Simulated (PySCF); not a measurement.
## Electronic structure of CdB (charge +1) in real space

```xyz
2

Cd    0.0000    0.0000   -0.2218
B     0.0000    0.0000    2.2952
```

Core potentials replace the inner electrons of Cd.

Theory: PBE0/cc-pVDZ(-PP), non-relativistic Hamiltonian with scalar-relativistic core potentials where named, at a bond length of 2.517 Å (PySCF).

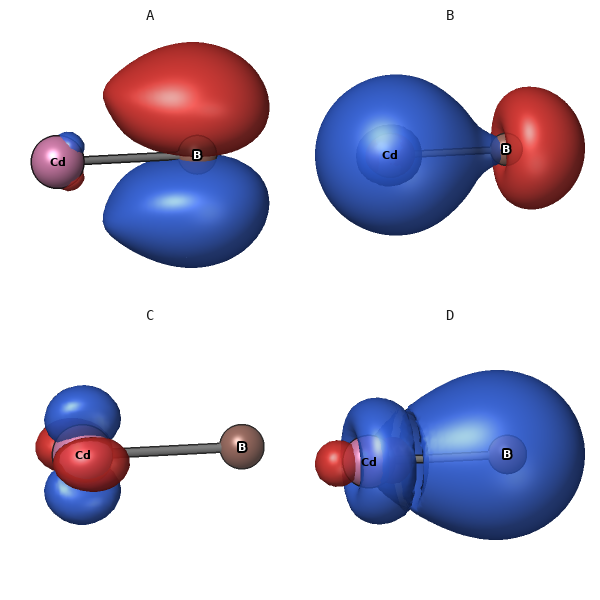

Figure 1. Four frontier orbitals, each drawn at the value that holds 80 % of its norm (blue and red are the two phases), in no order; of a degenerate pair one member is drawn.

Question: Label each orbital by symmetry, say whether it is occupied, and order them by energy.

Answer: Orbital C: δ, occupied, −21.00 eV; almost wholly on Cd.
Orbital D: σ, occupied, −17.82 eV; mainly on B (85 %).
Orbital B: σ, occupied, −12.71 eV; shared between the atoms (Cd 60 %, B 40 %).
Orbital A: π, empty, −8.96 eV; mainly on B (90 %).

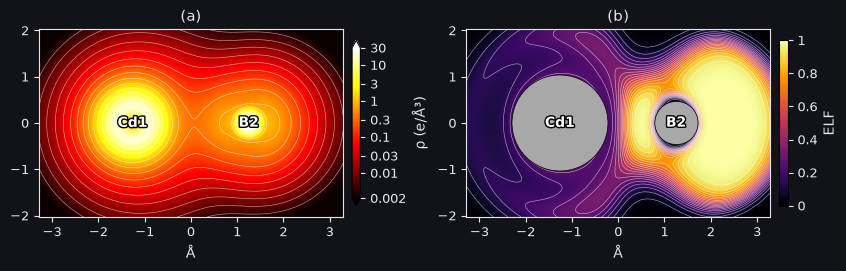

Figure 2. (a) electron density; (b) electron localisation function on a plane that holds the molecular axis. Grey discs cover the atomic cores in the ELF map.

Question: What does the map show?

Answer: The plane passes through Cd and B nuclei. Cd–B (2.52 Å): ρ is about 0.35 e/Å³ halfway; the ELF peaks at about 1 in the valence shell of B, 0.8 Å from its nucleus, and is about 0.40 at the midpoint. The ELF also peaks beside B2, away from the bonds: lone-pair regions.

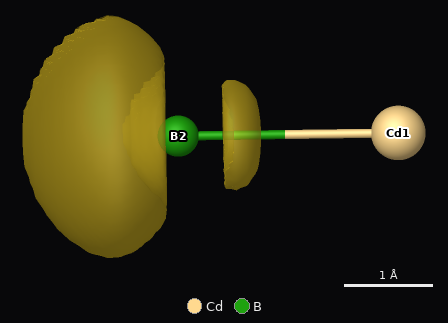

Figure 3. Isosurface of the electron localisation function at 0.9 (yellow), seen from one side. Core shells and regions of very low density are left out.

Question: Describe the localisation domains.

Answer: The surface consists of one lobe of the valence shell of B pointing towards Cd (polar bonds) and one lobe on B, pointing away from the bonds (lone pairs).
